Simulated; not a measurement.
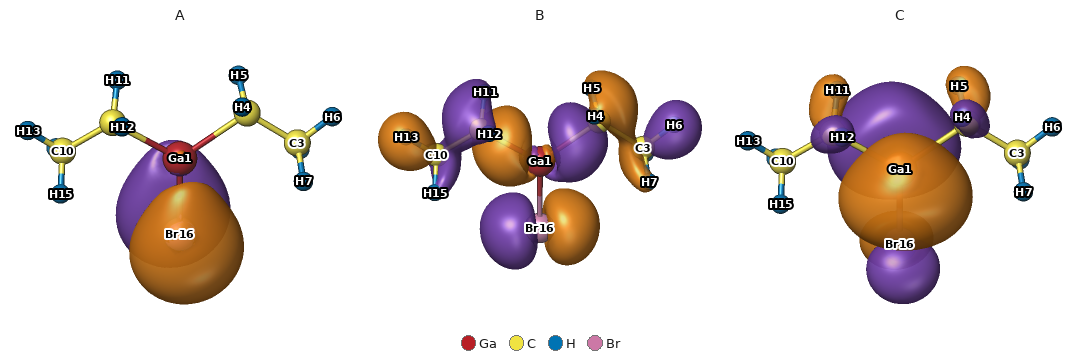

Figure. C₄H₁₀BrGa (GaEt2Br) (charge +1, doublet). Three frontier orbitals at ±0.08 Å⁻³ᐟ² (orange and purple are the two phases), in no order.

Geometry: r2SCAN-D4/def2-SVP.

Level of theory: UKS PBE0-D4/def2-TZVP.

The calculation's input:

```
crystal:
  periodic: [false, false, false]
  atoms:
    - {symbol: Ga, position_ang: [-0.277459, -0.494364, 0.042896]}
    - {symbol: C, position_ang: [1.764214, -0.250006, 0.174328]}
    - {symbol: C, position_ang: [2.392724, -1.534986, 0.628239]}
    - {symbol: H, position_ang: [1.853773, 0.603522, 0.865296]}
    - {symbol: H, position_ang: [2.000214, 0.063156, -0.856815]}
    - {symbol: H, position_ang: [3.488962, -1.353919, 0.674899]}
    - {symbol: H, position_ang: [2.088013, -1.842423, 1.639393]}
    - {symbol: H, position_ang: [2.243000, -2.369442, -0.071882]}
    - {symbol: C, position_ang: [-1.141250, 1.343910, -0.304799]}
    - {symbol: C, position_ang: [-2.607301, 1.164418, -0.570388]}
    - {symbol: H, position_ang: [-0.539968, 1.725583, -1.145713]}
    - {symbol: H, position_ang: [-0.882105, 1.875782, 0.626103]}
    - {symbol: H, position_ang: [-3.025550, 2.179904, -0.745284]}
    - {symbol: H, position_ang: [-2.823404, 0.581292, -1.477554]}
    - {symbol: H, position_ang: [-3.160174, 0.741216, 0.280621]}
    - {symbol: Br, position_ang: [-1.373690, -2.433663, 0.240660]}
basis:
  gaussian: {orbitals: def2-TZVP, initial_orbitals: start.molden}
total_charge: 1
magnetization: {spin_polarized: true, initial_magnetization: 1}
hamiltonian: {xc: pbe0, dispersion: d4}
scf: {omitted_lower_state_checks: [starts]}
output: {orbitals: {seedname: orbitals}}
```

Run with:

```sh
dft run in.yaml --threads 2 --pin off --events-out ev --progress --plain --max-ram 32768MiB --backend cuda --devices 0, --max-vram 18GiB
```

Order the three orbitals by energy and name them. All are α orbitals.

A is the HOMO−1 (α) (−13.04 eV). It lies mainly on Br16 (about 90 %) and Ga1 (about 10 %); largely a lone pair of Br16. B is the HOMO (α) (−12.31 eV). It lies mainly on Br16 (about 25 %), C2 (about 20 %), C9 (about 20 %) and Ga1 (about 15 %). C is the LUMO (α) (−5.85 eV). It lies mainly on Ga1 (about 65 %) and Br16 (about 15 %).

What is the gap between the highest occupied and lowest empty α orbitals?

6.46 eV between the orbital energies.

Time and hardware: the PBE0-D4/def2-TZVP single point behind this (16 atoms in its input) took 14 s of wall time on one NVIDIA H100 GPU, with 2 threads of AMD EPYC 7R13. The host and GPU were shared with other jobs. The program was a development build.
